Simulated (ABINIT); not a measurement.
## NaLaMnMoO$_{6}$: band-structure run (part 1 of 3)

- system: NaLaMnMoO$_{6}$ (P2₁, 20 atoms in the cell)
- method: Kohn-Sham DFT of a periodic cell, PBE, unnamed-code PAW PBE generated set soft_1, frozen core (ABINIT 10.8.3)

The structure was built on a prototype by a generator; it need not be a known phase. The run did not end well.

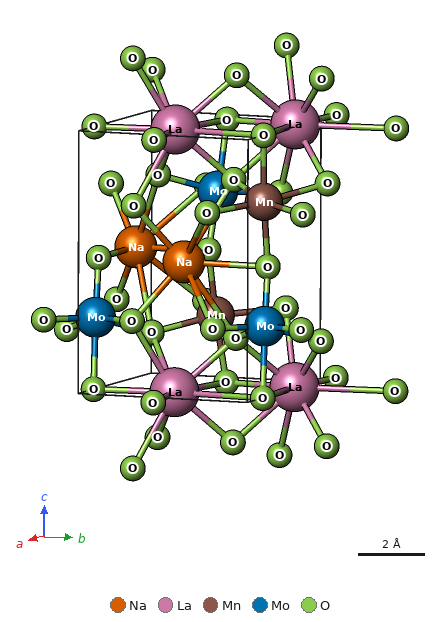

*The input geometry (ball-and-stick view of the cell of the calculation, seen slightly off an axis; bonded neighbours outside the cell are drawn too). An atom can appear more than once, as a periodic image.*

## The input
```
# Datasets: ground state, then fixed potential
ndtset 2

# Pseudopotentials
pp_dirpath "./"
pseudos "Na.GGA_PBE-dft_soft_1.xml, La.GGA_PBE-dft_soft_1.xml, Mn.GGA_PBE-dft_soft_1.xml, Mo.GGA_PBE-dft_soft_1.xml, O.GGA_PBE-dft_soft_1.xml"

# Structure
acell 5.5573500253 5.59794 8.0248665132 Angstrom
rprim
     0.9999999955     0.0000000000     0.0000953692
     0.0000000000     1.0000000000     0.0000000000
    -0.0078381366     0.0000000000     0.9999692813
ntypat 5
znucl 11 57 25 42 8
natom 20
typat 1 1 2 2 3 3 4 4 5 5 5 5 5 5 5 5 5 5 5 5
xred
     0.7500800000     0.5157200000     0.4992400000
     0.2499200000     0.0157200000     0.5007600000
     0.2571500000     0.9589600000     0.9993700000
     0.7428500000     0.4589600000     0.0006300000
     0.2476700000     0.4876200000     0.2560700000
     0.7523300000     0.9876200000     0.7439300000
     0.7555900000     0.9966600000     0.2709000000
     0.2444100000     0.4966600000     0.7291000000
     0.6733500000     0.9783000000     0.4906100000
     0.0340200000     0.8101700000     0.2772600000
     0.9335300000     0.2891000000     0.2802600000
     0.4781700000     0.2096600000     0.1992200000
     0.5443500000     0.7356300000     0.2007900000
     0.8295600000     0.0181800000     0.0039200000
     0.3266500000     0.4783000000     0.5093900000
     0.9659800000     0.3101700000     0.7227400000
     0.0664700000     0.7891000000     0.7197400000
     0.5218300000     0.7096600000     0.8007800000
     0.4556500000     0.2356300000     0.7992100000
     0.1704400000     0.5181800000     0.9960800000
chkprim 0
chksymtnons 0
tolsym 1.0e-6

# Plane-wave basis
ecut 435.382180 eV
pawecutdg 32.0
pawxcdev 0
pawovlp -1

# Exchange and correlation
ixc 11

# Bands and occupations
occopt 3
tsmear 0.05 eV

# Spin
nsppol 2
spinat
     0.0000000000     0.0000000000     0.0000000000
     0.0000000000     0.0000000000     0.0000000000
     0.0000000000     0.0000000000     0.0000000000
     0.0000000000     0.0000000000     0.0000000000
     0.0000000000     0.0000000000     4.0000000000
     0.0000000000     0.0000000000     4.0000000000
     0.0000000000     0.0000000000     1.0000000000
     0.0000000000     0.0000000000     1.0000000000
     0.0000000000     0.0000000000     0.0000000000
     0.0000000000     0.0000000000     0.0000000000
     0.0000000000     0.0000000000     0.0000000000
     0.0000000000     0.0000000000     0.0000000000
     0.0000000000     0.0000000000     0.0000000000
     0.0000000000     0.0000000000     0.0000000000
     0.0000000000     0.0000000000     0.0000000000
     0.0000000000     0.0000000000     0.0000000000
     0.0000000000     0.0000000000     0.0000000000
     0.0000000000     0.0000000000     0.0000000000
     0.0000000000     0.0000000000     0.0000000000
     0.0000000000     0.0000000000     0.0000000000

# SCF cycle
nstep 100

# Output
iomode 3
prtwf 0
prteig 0
prtebands 0
prtden1 1

# Dataset 1
kptopt1 1
ngkpt1 2 2 2
nshiftk1 1
shiftk1 0.0 0.0 0.0
nband1 108
tolvrs1 1.0e-9

# Dataset 2: bands along G-Y-H-C-E-M1-A-X-H1
iscf2 -2
getden2 1
nband2 114
nbdbuf2 4
tolwfr2 1.0e-11
kptopt2 -8
ndivsm2 8
prteig2 1
kptbounds2
     0.0000000000     0.0000000000     0.0000000000
     0.0000000000     0.0000000000     0.5000000000
    -0.4973488194     0.0000000000     0.5055606753
    -0.5000000000     0.0000000000     0.5000000000
    -0.5000000000     0.5000000000     0.5000000000
    -0.5026511806     0.5000000000     0.4944393247
    -0.5000000000     0.5000000000     0.0000000000
    -0.5000000000     0.0000000000     0.0000000000
    -0.5026511806     0.0000000000     0.4944393247
```

Run on 4 threads of Arm Neoverse V1, 24 GiB of memory available, shared host.

Run as:
```bash
mpirun --bind-to none -np 4 abinit run.abi > log 2>&1
```

## Output
```
.Version 10.8.3 of ABINIT
 DATASET    1 : space group P2_1 (#  4); Bravais mP (primitive monocl.)
================================================================================
 Values of the parameters that define the memory need for DATASET  1.
     intxc =       0    ionmov =       0      iscf =      17    lmnmax =      40
     lnmax =      10     mgfft =      60  mpssoang =       4    mqgrid =    3862
     natom =      20  nloc_mem =       2    nspden =       2   nspinor =       1
    nsppol =       2      nsym =       2    n1xccc =       1    ntypat =       5
    occopt =       3   xclevel =       2
       mpw =        2598          nfft =       96000          nkpt =           8
Pmy_natom=         5
 PAW method is used; the additional fine FFT grid is defined by:
   mgfftf=        80    nfftf =    233280
================================================================================
================================================================================

 DATASET    2 : space group P2_1 (#  4); Bravais mP (primitive monocl.)
================================================================================
 Values of the parameters that define the memory need for DATASET  2.
     intxc =       0    ionmov =       0      iscf =      -2    lmnmax =      40
     lnmax =      10     mgfft =      60  mpssoang =       4    mqgrid =    3862
     natom =      20  nloc_mem =       2    nspden =       2   nspinor =       1
    nsppol =       2      nsym =       2    n1xccc =       1    ntypat =       5
    occopt =       3   xclevel =       2
       mpw =        5196          nfft =       96000          nkpt =        4315
Pmy_natom=         5
 PAW method is used; the additional fine FFT grid is defined by:
   mgfftf=        80    nfftf =    233280
================================================================================
================================================================================

--------------------------------------------------------------------------------
------------- Echo of variables that govern the present computation ------------
--------------------------------------------------------------------------------
 -outvars: echo values of preprocessed input variables --------
            acell      1.0501869534E+01  1.0578573469E+01  1.5164799907E+01 Bohr
              amu      2.29897680E+01  1.38905500E+02  5.49380500E+01
                       9.59400000E+01  1.59994000E+01
          chkprim           0
      chksymtnons           0
             ecut      1.60000000E+01 Hartree
           getden1          0
           getden2          1
             iscf1         17
             iscf2         -2
                       outvar_i_n : Printing only first  50 k-points.
              ixc          11
           jdtset        1    2
                       outvar_i_n : Printing only first  50 k-points.
           kptopt1          1
           kptopt2         -8
         kptrlatt        2    0    0      0    2    0      0    0    2
          kptrlen1     2.10037391E+01
          kptrlen2     3.00000000E+01
            natom          20
            nband1        108
            nband2        114
           nbdbuf1          0
           nbdbuf2          4
           ndtset           2
           ndivsm1          0
           ndivsm2          8
            ngfft          40      40      60
          ngfftdg          54      54      80
             nkpt1          8
             nkpt2       4315
           nspden           2
           nsppol           2
            nstep         100
             nsym           2
           ntypat           5
           occopt           3
        pawecutdg      3.20000000E+01 Hartree
          pawovlp     -1.0000000000E+00
         pawxcdev           0
        prtebands           0
           prteig1          0
           prteig2          1
            prtwf           0
            rprim      9.9999999550E-01  0.0000000000E+00  9.5369200000E-05
                       0.0000000000E+00  1.0000000000E+00  0.0000000000E+00
                      -7.8381366000E-03  0.0000000000E+00  9.9996928130E-01
           shiftk1     0.00000000E+00  0.00000000E+00  0.00000000E+00
           shiftk2     5.00000000E-01  5.00000000E-01  5.00000000E-01
          spgroup           4
           spinat      0.0000000000E+00  0.0000000000E+00  0.0000000000E+00
                       0.0000000000E+00  0.0000000000E+00  0.0000000000E+00
                       0.0000000000E+00  0.0000000000E+00  0.0000000000E+00
                       0.0000000000E+00  0.0000000000E+00  0.0000000000E+00
                       0.0000000000E+00  0.0000000000E+00  4.0000000000E+00
                       0.0000000000E+00  0.0000000000E+00  4.0000000000E+00
                       0.0000000000E+00  0.0000000000E+00  1.0000000000E+00
                       0.0000000000E+00  0.0000000000E+00  1.0000000000E+00
                       0.0000000000E+00  0.0000000000E+00  0.0000000000E+00
                       0.0000000000E+00  0.0000000000E+00  0.0000000000E+00
                       0.0000000000E+00  0.0000000000E+00  0.0000000000E+00
                       0.0000000000E+00  0.0000000000E+00  0.0000000000E+00
                       0.0000000000E+00  0.0000000000E+00  0.0000000000E+00
                       0.0000000000E+00  0.0000000000E+00  0.0000000000E+00
                       0.0000000000E+00  0.0000000000E+00  0.0000000000E+00
                       0.0000000000E+00  0.0000000000E+00  0.0000000000E+00
                       0.0000000000E+00  0.0000000000E+00  0.0000000000E+00
                       0.0000000000E+00  0.0000000000E+00  0.0000000000E+00
                       0.0000000000E+00  0.0000000000E+00  0.0000000000E+00
                       0.0000000000E+00  0.0000000000E+00  0.0000000000E+00
           tolsym      1.00000000E-06
           tolvrs1     1.00000000E-09
           tolvrs2     0.00000000E+00
           tolwfr1     0.00000000E+00
           tolwfr2     1.00000000E-11
           tsmear      1.83746611E-03 Hartree
            typat      1  1  2  2  3  3  4  4  5  5  5  5  5  5  5  5  5  5  5  5
           useylm           1
                       outvars : Printing only first  50 k-points.
           xangst      4.1370548923E+00  2.8869696168E+00  4.0066088311E+00
                       1.3573951081E+00  8.7999616800E-02  4.0185411687E+00
                       1.3662121796E+00  5.3682005424E+00  8.0197007786E+00
                       4.1282378207E+00  2.5692305424E+00  5.4492211192E-03
                       1.3602820716E+00  2.7296675028E+00  2.0549957084E+00
                       4.1341679288E+00  5.5286375028E+00  5.9701542913E+00
                       4.1820384767E+00  5.5792428804E+00  2.1742700206E+00
                       1.3124115236E+00  2.7802728804E+00  5.8508799791E+00
                       3.7111822537E+00  5.4764647020E+00  3.9373156936E+00
                       1.7162139303E-01  4.5352830498E+00  2.2249241717E+00
                       5.1703245918E+00  1.6183644540E+00  2.2494747720E+00
                       2.6448271117E+00  1.1736641004E+00  1.5989182265E+00
                       3.0125137817E+00  4.1180126022E+00  1.6115519553E+00
                       4.6099086982E+00  1.0177054920E-01  3.1896177221E-02
                       1.7832677466E+00  2.6774947020E+00  4.0878343062E+00
                       5.3228286073E+00  1.7363130498E+00  5.8002258280E+00
                       3.2412540857E-01  4.4173344540E+00  5.7756752277E+00
                       2.8496228887E+00  3.9726341004E+00  6.4262317733E+00
                       2.4819362187E+00  1.3190426022E+00  6.4135980445E+00
                       8.8454130212E-01  2.9007405492E+00  7.9932538225E+00
            xcart      7.8179007142E+00  5.4555819096E+00  7.5713933844E+00
                       2.5651049990E+00  1.6629517494E-01  7.5939422345E+00
                       2.5817668494E+00  1.0144428814E+01  1.5155038083E+01
                       7.8012388638E+00  4.8551420795E+00  1.0297535515E-02
                       2.5705605693E+00  5.1583239951E+00  3.8833790789E+00
                       7.8124451439E+00  1.0447610730E+01  1.1281956540E+01
                       7.9029073690E+00  1.0543241034E+01  4.1087748628E+00
                       2.4800983441E+00  5.2539542992E+00  1.1056560756E+01
                       7.0131180629E+00  1.0349018425E+01  7.4404483321E+00
                       3.2431743017E-01  8.5704428676E+00  4.2044973355E+00
                       9.7704974605E+00  3.0582655900E+00  4.2508912463E+00
                       4.9979988914E+00  2.2179037136E+00  3.0215175457E+00
                       5.6928259979E+00  7.7819160012E+00  3.0453918331E+00
                       8.7114649051E+00  1.9231846567E-01  6.0275039410E-02
                       3.3698876503E+00  5.0597316903E+00  7.7248872868E+00
                       1.0058688283E+01  3.2811561330E+00  1.0960838283E+01
                       6.1250825265E-01  8.3475523246E+00  1.0914444373E+01
                       5.3850068218E+00  7.5071904482E+00  1.2143818073E+01
                       4.6901797153E+00  2.4926292666E+00  1.2119943786E+01
                       1.6715408081E+00  5.4816052003E+00  1.5105060579E+01
             xred      7.5008000000E-01  5.1572000000E-01  4.9924000000E-01
                       2.4992000000E-01  1.5720000000E-02  5.0076000000E-01
                       2.5715000000E-01  9.5896000000E-01  9.9937000000E-01
                       7.4285000000E-01  4.5896000000E-01  6.3000000000E-04
                       2.4767000000E-01  4.8762000000E-01  2.5607000000E-01
                       7.5233000000E-01  9.8762000000E-01  7.4393000000E-01
                       7.5559000000E-01  9.9666000000E-01  2.7090000000E-01
                       2.4441000000E-01  4.9666000000E-01  7.2910000000E-01
                       6.7335000000E-01  9.7830000000E-01  4.9061000000E-01
                       3.4020000000E-02  8.1017000000E-01  2.7726000000E-01
                       9.3353000000E-01  2.8910000000E-01  2.8026000000E-01
                       4.7817000000E-01  2.0966000000E-01  1.9922000000E-01
                       5.4435000000E-01  7.3563000000E-01  2.0079000000E-01
                       8.2956000000E-01  1.8180000000E-02  3.9200000000E-03
                       3.2665000000E-01  4.7830000000E-01  5.0939000000E-01
                       9.6598000000E-01  3.1017000000E-01  7.2274000000E-01
                       6.6470000000E-02  7.8910000000E-01  7.1974000000E-01
                       5.2183000000E-01  7.0966000000E-01  8.0078000000E-01
                       4.5565000000E-01  2.3563000000E-01  7.9921000000E-01
                       1.7044000000E-01  5.1818000000E-01  9.9608000000E-01
            znucl       11.00000   57.00000   25.00000   42.00000    8.00000

================================================================================

 chkinp: Checking input parameters for consistency, jdtset=   1.

 chkinp: Checking input parameters for consistency, jdtset=   2.
```

Time and hardware: the PBE band structure behind this (20 atoms in its input) lasted 7.8 min of wall time on 4 MPI ranks of Arm Neoverse V1. The machine was shared with other jobs, which can slow a run.
